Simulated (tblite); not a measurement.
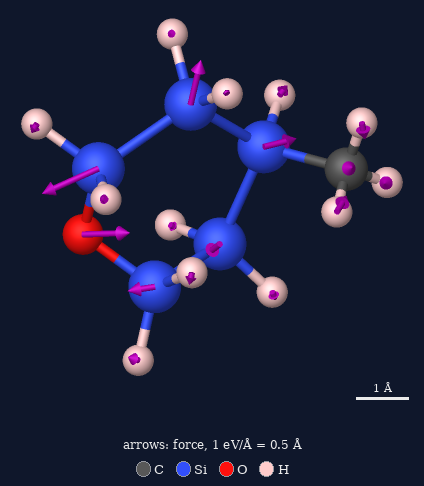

Starting geometry of CH₁₂OSi₅ with the computed forces as purple arrows. A ball-and-stick model, seen at a tilt.

Method: GFN2-xTB geometry optimisation, gas phase (tblite). 

What follows when this structure is relaxed?

It isn't relaxed: the largest force vector, on a Si atom, is 2.41 eV/Å. The final displacements have little in common with the starting forces (cosine between the two patterns 0.23). The largest move after the best rigid fit is that of an H atom, 1.62 Å. By element the largest moves are H 1.62 Å, O 0.85 Å, Si 0.58 Å, C 0.20 Å. Some distances before and after: Si–Si 2.765 → 3.198 Å, Si–Si 2.217 → 2.347 Å, Si–Si 2.201 → 2.312 Å, O–Si 1.709 → 1.629 Å. Bond angles that change, for instance: Si–O–Si 108.9° → 158.1°, O–Si–H 113.6° → 102.9°, O–Si–Si 116.3° → 105.7°. Among other motions, torsion angles change about Si–Si by about 55°, O–Si by about 50°, Si–Si by about 30°. The energy falls by 127.1 kJ/mol in 183 geometry steps.

Run time: the GFN2-xTB geometry optimisation behind this (19 atoms in its input) took 2.2 s (wall time) on one thread of Arm Neoverse V1, with a peak memory of 0.18 GiB. The host was shared with other jobs.
